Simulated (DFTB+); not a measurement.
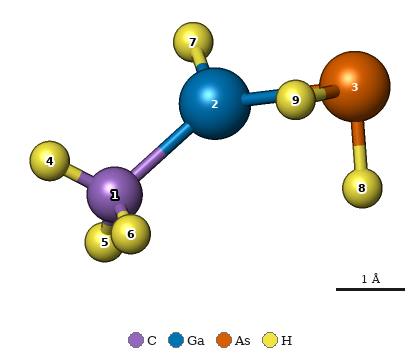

Fig. 1: The input geometry (ball-and-stick view, seen at a tilt; atoms are numbered from 1 in the order of the input). Sticks mark near contacts. Bond lengths as drawn: As–Ga 2.45 Å, As–H 1.51 Å, C–Ga 2.05 Å, C–H 1.09 to 1.10 Å and Ga–H 1.63 Å.

# Energy and gradient calculation of CH6AsGa

System: CH6AsGa.
Method: GFN2-xTB, R-SCC, dispersion built in, COSMO solvent n-hexane (DFTB+ 25.1).

The geometry comes from this level: GFN2-xTB.

**Input file (dftb_in.hsd)**
```
Geometry = GenFormat {
  9 C
  C Ga As H
     1  1     -0.842870      0.954240     -0.731320
     2  2      0.873170     -0.096410     -0.348920
     3  3      1.181670     -1.651300      1.518800
     4  4     -0.661300      2.033990     -0.741670
     5  4     -1.264190      0.692090     -1.707430
     6  4     -1.607450      0.750360      0.027830
     7  4      2.047670      0.196410     -1.437420
     8  4     -0.141040     -2.244570      1.085960
     9  4      0.414340     -0.634820      2.334180
}

Hamiltonian = xTB {
  Method = "GFN2-xTB"
  Charge = 0
  Solvation = Cosmo {
    Solvent = fromName {
      "n-hexane"
    }
    RadiiScaling {
      C = 1.1
      Ga = 1.1
      As = 1.1
      H = 1.1
    }
    AngularGrid = 194
    FreeEnergyShift [kcal/mol] = 0.0
    Solver = DomainDecomposition {
      MaxMoment = 10
      Accuracy = 1e-08
    }
  }
}

Analysis {
  PrintForces = Yes
}

Options {
  WriteResultsTag = Yes
}

InputVersion = 25.1
```

Launched with:
```bash
dftb+ > output.log
```

**What the program printed**
```
|  DFTB+ development version (commit: a23bfb2)

Reading input file 'dftb_in.hsd'
Parser version: 14

--------------------------------------------------------------------------------

Processed input in HSD format written to 'dftb_pin.hsd'

Starting initialization...
--------------------------------------------------------------------------------
OpenMP threads:              1
Chosen random seed:          288587591
Current stacksize:           unlimited
Mode:                        Static calculation
Self consistent charges:     Yes
SCC-tolerance:                 0.100000E-04
Max. scc iterations:                    100
Shell resolved Hubbard:      Yes
Spin polarisation:           No
Nr. of up electrons:             9.000000
Nr. of down electrons:           9.000000
Periodic boundaries:         No
Electronic solver:           Relatively robust
Mixer:                       Broyden mixer
Mixing parameter:                  0.200000
Nr. of chrg. vec. in memory:            100
Max. SCC-cycles:                        100
tblite library version:      0.3.0
-> parametrization:          GFN2-xTB
-> repulsion:                Yes
-> dispersion:               Yes
-> halogen bonding:          No
-> electrostatics:           Yes
   -> isotropic:             Yes
   -> anisotropic:           Yes
   -> third-order:           Yes
Electronic temperature:              0.950045E-03 H      0.258520E-01 eV
Initial charges:             Set automatically (system chrg:   0.000E+00)
Included shells:             C:  s, p
                            Ga:  s, p, d
                            As:  s, p, d
                             H:  s
Solvation:                   conductor like screening model
Dielectric constant:           1.880000E+00
Free energy shift:             0.000000E+00 H      0.000000E+00 eV
Grid points:                   1.746000E+03 total           194 per atom
Solver:                      domain decomposition
SASA model:                  No
Solvated fields rescaled:    Yes
Extra options:
                             Mulliken analysis
                             Force calculation
Force type                   original

--------------------------------------------------------------------------------

***  Geometry step: 0

 iSCC Total electronic   Diff electronic      SCC error
    1   -0.87194433E+01    0.00000000E+00    0.21654132E+01
    2   -0.87805091E+01   -0.87194433E+01    0.21036533E+01
    3   -0.87930918E+01   -0.61065831E-01    0.15414045E+01
    4   -0.87917373E+01   -0.12582651E-01    0.23095623E+00
    5   -0.87922762E+01    0.13544659E-02    0.18207317E+00
    6   -0.87934118E+01   -0.53889100E-03    0.69837377E-01
    7   -0.87934715E+01   -0.11356532E-02    0.43244571E-01
    8   -0.87938645E+01   -0.59627671E-04    0.98308862E-02
    9   -0.87939544E+01   -0.39298212E-03    0.13371757E-01
   10   -0.87939650E+01   -0.89906948E-04    0.10851476E-01
   11   -0.87939789E+01   -0.10644724E-04    0.20234999E-02
   12   -0.87939770E+01   -0.13886137E-04    0.10808093E-02
   13   -0.87939760E+01    0.18421498E-05    0.11033940E-03
   14   -0.87939756E+01    0.99848855E-06    0.14546083E-04
   15   -0.87939756E+01    0.48312002E-06    0.50386334E-05

Total Energy:                       -8.7319044683 H         -237.6072 eV
Extrapolated to 0K:                 -8.7319044683 H         -237.6072 eV
Total Mermin free energy:           -8.7319044683 H         -237.6072 eV
Force related energy:               -8.7319044683 H         -237.6072 eV

Cavity information written to dftbp.cosmo

--------------------------------------------------------------------------------
--------------------------------------------------------------------------------
SCC                                    +       0.26 ( 96.1%)       0.26 ( 96.3%)
--------------------------------------------------------------------------------
Missing                                +       0.01 (  3.9%)       0.01 (  3.7%)
Total                                  =       0.27 (100.0%)       0.27 (100.0%)
--------------------------------------------------------------------------------
```

**File detailed.out**
```
Fermi distribution function

Calculation with static geometry

********************************************************************************
 iSCC Total electronic   Diff electronic      SCC error
   15   -0.87939756E+01    0.48312002E-06    0.50386334E-05
********************************************************************************

 Total charge:    -0.00000000

 Atomic gross charges (e)
 Atom           Charge
    1      -0.17596719
    2       0.05963913
    3       0.12548102
    4       0.05505120
    5       0.05483135
    6       0.05537126
    7      -0.18217044
    8       0.00272792
    9       0.00503576

Nr. of electrons (up):     18.00000000
Atom populations (up)
 Atom       Population
    1       4.17596719
    2       2.94036087
    3       4.87451898
    4       0.94494880
    5       0.94516865
    6       0.94462874
    7       1.18217044
    8       0.99727208
    9       0.99496424

l-shell populations (up)
 Atom Sh.   l       Population
    1   1   0       1.05971528
    1   2   1       3.11625191
    2   1   0       1.54237111
    2   2   1       0.89288352
    2   3   2       0.50510624
    3   1   0       1.83972271
    3   2   1       2.99283685
    3   3   2       0.04195942
    4   1   0       0.94494880
    5   1   0       0.94516865
    6   1   0       0.94462874
    7   1   0       1.18217044
    8   1   0       0.99727208
    9   1   0       0.99496424

Orbital populations (up)
 Atom Sh.   l   m       Population  Label
    1   1   0   0       1.05971528  s
    1   2   1  -1       1.03266175  p_y
    1   2   1   0       0.99578318  p_z
    1   2   1   1       1.08780697  p_x
    2   1   0   0       1.54237111  s
    2   2   1  -1       0.20199087  p_y
    2   2   1   0       0.28933087  p_z
    2   2   1   1       0.40156177  p_x
    2   3   2  -2       0.08074941  d_xy
    2   3   2  -1       0.17504980  d_yz
    2   3   2   0       0.05301014  d_z2
    2   3   2   1       0.09857374  d_xz
    2   3   2   2       0.09772315  d_x2-y2
    3   1   0   0       1.83972271  s
    3   2   1  -1       0.97346235  p_y
    3   2   1   0       0.98979921  p_z
    3   2   1   1       1.02957529  p_x
    3   3   2  -2       0.00586728  d_xy
    3   3   2  -1       0.00789507  d_yz
    3   3   2   0       0.00633797  d_z2
    3   3   2   1       0.00074031  d_xz
    3   3   2   2       0.02111878  d_x2-y2
    4   1   0   0       0.94494880  s
    5   1   0   0       0.94516865  s
    6   1   0   0       0.94462874  s
    7   1   0   0       1.18217044  s
    8   1   0   0       0.99727208  s
    9   1   0   0       0.99496424  s

Fermi level:                        -0.2952422772 H           -8.0340 eV
Band energy:                        -8.6027170486 H         -234.0918 eV
TS:                                  0.0000000000 H            0.0000 eV
Band free energy (E-TS):            -8.6027170486 H         -234.0918 eV
Extrapolated E(0K):                 -8.6027170486 H         -234.0918 eV
Input / Output electrons (q):     18.0000000000     18.0000000000

Energy H0:                          -8.8042766808 H         -239.5766 eV
Energy SCC:                          0.0124889964 H            0.3398 eV
Solvation energy:                   -0.0021878928 H           -0.0595 eV
Total Electronic energy:            -8.7939755772 H         -239.2963 eV
Repulsive energy:                    0.0669005369 H            1.8205 eV
Total energy:                       -8.7319044683 H         -237.6072 eV
Extrapolated to 0:                  -8.7319044683 H         -237.6072 eV
Total Mermin free energy:           -8.7319044683 H         -237.6072 eV
Force related energy:               -8.7319044683 H         -237.6072 eV

Non-constrained calculation

SCC converged

Total Forces
    1      0.000244768334      0.000121583030     -0.000275373540
    2     -0.002358409122     -0.001340293193      0.003154589113
    3      0.000037174519      0.000487091138     -0.000695162935
    4      0.000006313271      0.000079172877      0.000013072574
    5     -0.000059649969     -0.000000245522     -0.000133243384
    6      0.000362844217     -0.000112585379     -0.000072623082
    7      0.001611815331      0.000629797741     -0.001768131274
    8      0.000093862712      0.000104716670     -0.000064629066
    9      0.000061280706      0.000030762637     -0.000158498406

Maximal derivative component:        0.315459E-02 au

Dipole moment:   -0.71375043   -0.02341193    0.43644042 au
Dipole moment:   -1.81417279   -0.05950720    1.10932098 Debye
```

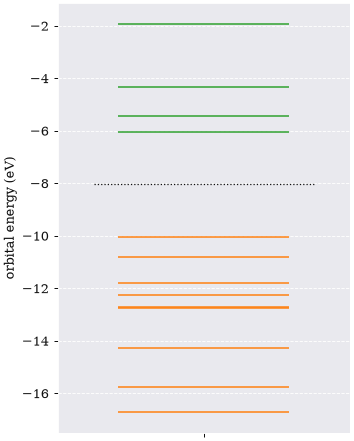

Fig. 2: Orbital energies near the frontier; the dotted line parts filled from empty levels, and levels within 0.02 eV of each other stand side by side. Highest filled −10.04 eV, lowest empty −6.03 eV, 4.01 eV apart.

**Results in brief**

| quantity | value |
| --- | --- |
| outcome | converged |
| Mermin free energy | −8.731904 hartree |
| solvation energy | −0.002188 hartree |
| basis functions | 28 |
| largest force | 0.214 eV/Å |
| HOMO | −10.04 eV |
| LUMO | −6.03 eV |
| dipole moment | 2.13 D |
| hardware | 1 thread of Intel Xeon (Granite Rapids), 32 GiB of memory available, shared host |
| peak memory | 0.073 GiB |

**Notes**

Settings noted for this run: angular_grid.

Timing: the DFTB+ run behind this (9 atoms in its input) took 0.3 s on one thread of Intel Xeon 6975P-C (Granite Rapids). The machine was shared, so the time is rough.
